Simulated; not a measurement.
Run report: AlMoAs₃, single-point calculation (part 1 of 2)

- system: AlMoAs₃ (5 atoms in the cell)
- method: DFT, r2SCAN+rVV10, plane waves, PAW, no spin polarisation

The structure was built on a prototype by a generator; it need not be a known phase. The geometry comes from this level: r2scan-rvv10. Figures and captions count atoms from 1; the log counts them from 0 in places.

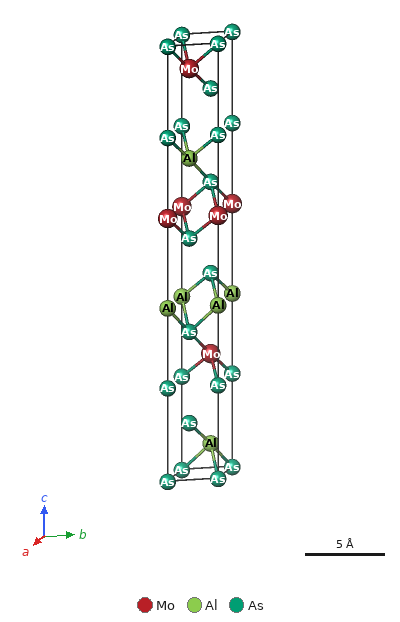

Figure 1. The structure (ball-and-stick view of the cell 3 times as large as that of the calculation, set on its symmetry axes, seen slightly off an axis). An atom can appear more than once, as a periodic image. Near neighbours in the periodic cell (some may lie outside the picture): Mo has 6 As at 2.52 to 2.60 Å; Al has 6 As at 2.54 to 2.68 Å; As has 3 Al at 2.68 Å and 3 Mo at 2.60 Å; As has 3 Al at 2.54 Å; As has 3 Mo at 2.52 Å.

Input file:
```yaml
crystal:
  lattice:
    - [1.659974472, 0.9583867099, 9.5316963956]
    - [-1.659974472, 0.9583867099, 9.5316963956]
    - [0.0, -1.9167734148, 9.5316963961]
  atoms:
    - { symbol: Mo, position: [0.6035109609, 0.6035109609, 0.6035109609] }
    - { symbol: Al, position: [0.3969310634, 0.3969310634, 0.3969310634] }
    - { symbol: As, position: [0.998065069, 0.998065069, 0.998065069] }
    - { symbol: As, position: [0.7885829106, 0.7885829106, 0.7885829106] }
    - { symbol: As, position: [0.2129089961, 0.2129089961, 0.2129089961] }
kpoints:
  mp_grid: { grid: [10, 10, 10] }
  band_path:
    path:
      - [0.0, 0.0, 0.0]
      - [-0.5, -0.5, -0.5]
      - [-0.5, -0.1734065116, -0.8265934884]
      - [-0.1734065116, 0.1734065116, -0.5]
      - [0.0, 0.0, -0.5]
      - [0.0, 0.3367032558, -0.3367032558]
      - [-0.3367032558, 0.0, -0.6632967442]
      - [-0.5, 0.0, -0.5]
    npoints: 1
hamiltonian:
  xc: r2scan
  dispersion: rvv10
scf:
  occupations: { method: fermi_dirac, width: 0.03 }
  n_extra_bands: 5
output:
  forces: true
  stress: true
  eigenvalues: true
  write_density: true
  write_potential: true
  elf: true
  volumetric_format: npy
```

Run on 2 threads of Arm Neoverse V1, 24 GiB of memory available, shared host.

Command:
```bash
dft run input.yaml --threads 2 --pin off --max-ram 2211MiB --backend cpu --events-out ev --progress --plain --runs-dir out
```

Log:
```
basis.fft_grid_basis auto: the FFT boxes are laid along the combinations [[1, -1, 0], [0, 1, 0], [0, -1, 1]] of the cell's own vectors, 3.320, 9.723 and 3.320 Å long. The dense box has 30×80×30 points. Along the cell's own vectors, as sized, it would have 80×80×80, 7.11 times as many. Of the 6 symmetry operations that the crystal satisfies within crystal.symmetry.tolerance (time reversal apart; of a slab, those that keep its plane) the dense box along the cell's own vectors carries 6, and the one as laid loses 4 of those. basis.fft_grid_basis: typed keeps the cell's own vectors: state it where this run's energies or levels are differenced outside the engine with another run's, or held beside a run that keeps those vectors. Those combinations have planes normal to reciprocal vector 3, as the cell's own vectors have. Each planar average written beside output.write_density, output.write_potential has a row for each plane of the box: 30. The volumetric files lie along those combinations, not along the cell's own vectors: a cube or XSF file states them, and fields.json those of NumPy files.
scf.n_extra_bands = 5 over 31 filled bands (N_el = 62.0): the run solves 36 bands
Engine: dft, aarch64-unknown-linux-gnu
Pseudopotentials: kind: paw
Pseudopotential: Mo, paw, valence charge 14, recommended cutoff 500 eV (meta_gga), Mo.paw
Pseudopotential: Al, paw, valence charge 3, recommended cutoff 500 eV (meta_gga), Al.paw
Pseudopotential: As, paw, valence charge 15, recommended cutoff 500 eV (meta_gga), As.paw
Functional definition: r2SCAN+rVV10
  parameter k0 = 0.174
  parameter k1 = 0.065
  parameter a1 = 4.9479
  exchange = r2scan_x(k0 = k0, k1 = k1, a1 = a1)
  correlation = r2scan_c + rvv10(11.95, 0.0093)
Crystal: 5 atoms, lattice volume = 90.984 Å³
Basis set: ecut = 500 eV, 2279 PW (Γ), FFT grids on a1−a2, a2, −a2+a3, exchange–correlation on 120×320×120 points (64 copies of the dense FFT grid, shifted against one another)
Bands: 36, of which v1, the nominal top of the filled ones, is band 31 counted from 1 (30 counted from 0)
Symmetry: 6 space group operations
Space group: R3m (ITA 160), of the structure as read, at distance tolerance 4.5e-5 Å
k-points: 116 of 1000 (time reversal used)
Non-local potential: Mo, projectors of the file, l = 0: 3, l = 1: 2, l = 2: 2, l = 3: 1
Non-local potential: Al, projectors of the file, l = 0: 2, l = 1: 2, l = 2: 1
Non-local potential: As, projectors of the file, l = 0: 2, l = 1: 2, l = 2: 3, l = 3: 1
PAW form: soft (Blöchl's): semilocal exchange-correlation on the pseudo side does not see the compensation charge
rVV10 density: all electrons in the spheres
PAW frozen core: Mo, regenerated for the run's functional (the file was generated under x = pbe(κ = 0.804, μ = 0.2195149727645171), c = pbe(β = 0.06672455060314922))
PAW frozen core: Al, regenerated for the run's functional (the file was generated under x = pbe(κ = 0.804, μ = 0.2195149727645171), c = pbe(β = 0.06672455060314922))
PAW frozen core: As, regenerated for the run's functional (the file was generated under x = pbe(κ = 0.804, μ = 0.2195149727645171), c = pbe(β = 0.06672455060314922))
PAW one-centre angular grid: Mo, 590 points (default); XC on 160 Gauss nodes
PAW one-centre angular grid: Al, 302 points (default); XC on 160 Gauss nodes
PAW one-centre angular grid: As, 590 points (default); XC on 160 Gauss nodes
Initial density: superposition of atomic densities (neutral atoms: chi_scale 0, normalization atom), corrected by the library's trained network
Initial wavefunctions: pseudopotential atomic-orbital guess
Functional: x = r2scan, c = r2scan + rvv10(b = 11.95, C = 0.0093); τ floored in thin density (d = 2e-4 eV/Å³)
SCF iter   1: F=—  HF=-20096.041272 eV  |F-HF|=—  |Δ(HF+E_count)|=         —  Δρ=6.97e-3  dr2=7.82e-2  dr2_τ=2.40e-2  ethr=1.77e-3  ⟨swp⟩=6.5  Hψ=16161  notcnv=0
preconditioner: auto → Kerker (q_TF=auto, 2.559 Å⁻¹)  [metal: Δε(μ)=0.036 eV  Ē_g=7.354 eV  σ=0.030 eV  W_gap=0.29  n_scr=30 (ndim 8)  ℏωp=19.1 eV  f_vac=0.000  D(μ)=2.47/eV (n_scr^D=12)]
SCF iter   2: F=—  HF=-20096.090741 eV  |F-HF|=—  |Δ(HF+E_count)|=   4.95e-2  Δρ=3.22e-3  dr2=2.25e-2  dr2_τ=3.01e-3  ethr=1.26e-4  ⟨swp⟩=3.5  Hψ=9188  notcnv=0  defer=42
SCF iter   3: F=—  HF=-20096.090929 eV  |F-HF|=—  |Δ(HF+E_count)|=   1.88e-4  Δρ=2.10e-3  dr2=6.81e-3  dr2_τ=7.03e-5  ethr=3.63e-5  ⟨swp⟩=1.2  Hψ=4156  notcnv=0  defer=42
SCF iter   4: F=—  HF=-20096.091443 eV  |F-HF|=—  |Δ(HF+E_count)|=   5.14e-4  Δρ=4.59e-4  dr2=4.54e-4  dr2_τ=2.38e-5  ethr=1.10e-5  ⟨swp⟩=2.0  Hψ=6038  notcnv=0  defer=42
SCF iter   5: F=—  HF=-20096.091478 eV  |F-HF|=—  |Δ(HF+E_count)|=   3.59e-5  Δρ=2.22e-4  dr2=7.81e-5  dr2_τ=8.39e-7  ethr=7.33e-7  ⟨swp⟩=2.0  Hψ=6637  notcnv=0  defer=42
SCF iter   6: F=—  HF=-20096.091490 eV  |F-HF|=—  |Δ(HF+E_count)|=   1.11e-5  Δρ=6.50e-5  dr2=1.68e-5  dr2_τ=1.65e-7  ethr=1.26e-7  ⟨swp⟩=2.0  Hψ=7237  notcnv=0  defer=42
SCF iter   7: F=—  HF=-20096.091491 eV  |F-HF|=—  |Δ(HF+E_count)|=   1.27e-6  Δρ=2.98e-5  dr2=2.00e-6  dr2_τ=2.67e-8  ethr=2.71e-8  ⟨swp⟩=2.0  Hψ=6651  notcnv=0  defer=42
SCF iter   8: F=—  HF=-20096.091491 eV  |F-HF|=—  |Δ(HF+E_count)|=   3.32e-7  Δρ=1.38e-5  dr2=4.44e-7  dr2_τ=4.77e-9  ethr=3.22e-9  ⟨swp⟩=2.0  Hψ=7155  notcnv=0  defer=42
SCF iter   9: F=-20096.091491 eV  HF=-20096.091491 eV  |F-HF|=2.72e-8  |Δ(HF+E_count)|=   1.05e-8  Δρ=5.10e-6  dr2=6.66e-8  dr2_τ=1.92e-9  ethr=1.61e-10  ⟨swp⟩=9.9  Hψ=28782  notcnv=0
SCF 1 converged in 9 iterations: F = -20096.091491 eV  dr2 = 6.66e-8
  Residual-converged pass: ⟨swp⟩=1.0  Hψ=4643  notcnv=0  max |occ|·‖R‖ = 7.0e-9 eV (tolerance 1.0e-8 eV)  dr2=6.66e-8  dr2_τ=1.92e-9  dr2_onsite=3.91e-9  max |Δocc| = 5.2e-11
  greatest PAW one-centre occupation: 0.999 electrons in one spin orbital (limit 2), on the As atom at site 4 (counted from 0), in its partial waves of l = 2
NSCF: frozen V_eff on 8 k-points
SCF converged after 9 iterations
Free energy (F): -20096.091491 eV
Harris-Foulkes:  -20096.091491 eV  (|F-HF|=2.72e-8)
Internal energy: -20096.084154 eV  (E = F + TS)
E sigma→0 (E₀):  -20096.087822 eV
Entropy (-TS):   -0.007336 eV (-1.467 meV/atom)
Fermi energy:    12.270992 eV
--- Per-component energies (eV) ---
  E_band       = -792.264390
  E_kinetic    = 773.998846
  E_local      = -6850.642051  (includes V_loc(G=0)·N_el)
  E_nonlocal   = -1857.215204
  E_hartree    = 3568.821818
  E_xc         = -433.003342
  E_vxc        = -540.915107  (∫ρ·V_xc dr)
  E_paw        = -9233.010820  (= ΣΔE_a)
  E_vpaw       = 513.046717  (= ΣTr[D̂ρ^β])
  E_aug_tail   = -0.000008  (compensation charges beyond the density's cutoff)
  E_vtau       = 31.825981  (kinetic-family band-sum trace: ∫τ·v_τ [+ j·A + Jᵃ·Aᵃ] dr)
  E_ewald      = -6060.379858
  E_core_change = -4.653535  (= ΣΔE_core)
  E_smearing   = -0.007336  (= −TS)
  E_closure    = 0.000000  (closes the sum)
  Σ components = -20096.091491   (vs F -20096.091491, Δ=0.00e0)
--- Forces (eV/Å), atoms counted from 1 ---
  atom   1  Mo     0.00000000    -0.00000000    -0.09038416
  atom   2  Al    -0.00000000     0.00000000     0.14899950
  atom   3  As    -0.00000000     0.00000000     0.08736479
  atom   4  As     0.00000000    -0.00000000    -0.07332540
  atom   5  As     0.00000000    -0.00000000    -0.07270500
  max |Σ_I F_I| component: 5.03e-5 eV/Å
--- Stress (GPa, compression-positive) ---
        0.430989       0.000000      -0.000000
        0.000000       0.430989      -0.000000
       -0.000000      -0.000000      -0.721532
  P = ⅓ Tr σ = 0.0468 GPa (0.468 kbar)
--- Band table (eV; the first three rows and the last of 116) ---
  k-point 0: bands = ["-50.6040", "-24.1661", "-24.1661", "-24.0870", "-24.0870", "-24.0722", "-24.0070", "-23.9567", "-23.9567", "-23.8825", "-23.8825", "-23.8416", "-23.8416", "-23.8292", "-23.7850", "-23.7850", "-23.7763", "-23.6641", "-23.6641", "-1.9022", "-0.6654", "-0.0499", "5.8576", "6.7731", "9.9834", "9.9834", "10.9990", "12.0751", "12.0751", "13.1072", "14.3835", "14.3835", "14.8226", "14.8226", "17.2604", "17.2604"]
  k-point 1: bands = ["-50.6017", "-24.1739", "-24.1674", "-24.0890", "-24.0873", "-24.0728", "-24.0428", "-23.9582", "-23.9204", "-23.8825", "-23.8812", "-23.8422", "-23.8417", "-23.8285", "-23.7853", "-23.7848", "-23.7772", "-23.6722", "-23.6645", "-1.7292", "-0.5315", "0.0973", "5.9223", "6.9701", "9.7206", "10.0757", "11.0445", "11.6318", "11.8645", "13.0068", "13.4284", "14.0649", "14.0773", "14.8581", "16.3036", "16.9432"]
  k-point 2: bands = ["-50.5958", "-24.1960", "-24.1718", "-24.1108", "-24.0875", "-24.0830", "-24.0547", "-23.9624", "-23.8998", "-23.8828", "-23.8780", "-23.8436", "-23.8420", "-23.8267", "-23.7846", "-23.7839", "-23.7747", "-23.6795", "-23.6655", "-1.2231", "-0.1547", "0.5228", "6.0675", "7.5295", "9.2539", "9.9924", "10.1939", "11.1282", "11.3450", "11.6024", "12.6044", "13.2571", "13.4705", "14.5887", "15.8933", "16.7072"]
  k-point 115: bands = ["-50.6040", "-24.1661", "-24.1661", "-24.0870", "-24.0870", "-24.0722", "-24.0070", "-23.9567", "-23.9567", "-23.8825", "-23.8825", "-23.8416", "-23.8416", "-23.8292", "-23.7850", "-23.7850", "-23.7763", "-23.6641", "-23.6641", "-1.7263", "-1.2042", "0.4656", "4.8297", "8.9021", "9.3700", "9.9825", "9.9825", "12.0756", "12.0756", "13.2299", "14.5506", "14.5506", "14.6431", "14.6431", "17.1894", "17.1894"]
```

File bands.tsv:
```
# k_distance	band_0	band_1	band_2	band_3	band_4	band_5	band_6	band_7	band_8	band_9	band_10	band_11	band_12	band_13	band_14	band_15	band_16	band_17	band_18	band_19	band_20	band_21	band_22	band_23	band_24	band_25	band_26	band_27	band_28	band_29	band_30	band_31	band_32	band_33	band_34	band_35
# fermi_ev = 12.270992
# lock_threshold_ev = 1e-6
# [0, 0, 0] at k_distance = 0.000000
# [-0.5, -0.5, -0.5] at k_distance = 0.329594
# [-0.5, -0.1734065116, -0.8265934884] at k_distance = 1.565786
# [-0.1734065116, 0.1734065116, -0.5] at k_distance = 1.789915
# [0, 0, -0.5] at k_distance = 2.446277
# [0, 0.3367032558, -0.3367032558] at k_distance = 3.093003
# [-0.3367032558, 0, -0.6632967442] at k_distance = 3.313840
# [-0.5, 0, -0.5] at k_distance = 3.931936
# levels_relative_to = fermi_ev
# free_energy_ev = -20096.091491
# largest_residual_norms_ev = 1.342e-3 1.282e-3 1.173e-3 1.199e-3 6.976e-4 6.559e-4 8.244e-4 1.193e-3 1.320e-3 6.126e-4 6.312e-4 5.842e-4 5.758e-4 5.569e-4 6.788e-4 6.864e-4 6.373e-4 1.225e-3 1.293e-3 6.128e-4 6.801e-4 8.077e-4 9.238e-4 7.221e-4 1.004e-3 1.016e-3 7.808e-4 1.233e-3 4.064e-4 8.725e-4 4.012e-4 4.895e-4 8.751e-4 7.431e-4 5.779e-4 1.339e-3
0.000000	-62.874958	-36.437072	-36.437072	-36.357949	-36.357949	-36.343225	-36.277967	-36.227691	-36.227691	-36.153451	-36.153451	-36.112559	-36.112559	-36.100205	-36.055957	-36.055957	-36.047286	-35.935132	-35.935132	-14.173199	-12.936352	-12.320941	-6.413348	-5.497856	-2.287606	-2.287606	-1.272015	-0.195847	-0.195847	0.836230	2.112459	2.112459	2.551563	2.551563	4.989442	4.989442
```

The r2SCAN+rVV10 single point behind this (5 atoms in its input) needed 83 s on 2 threads of Arm Neoverse V1. The machine was shared, and the program was a development build.
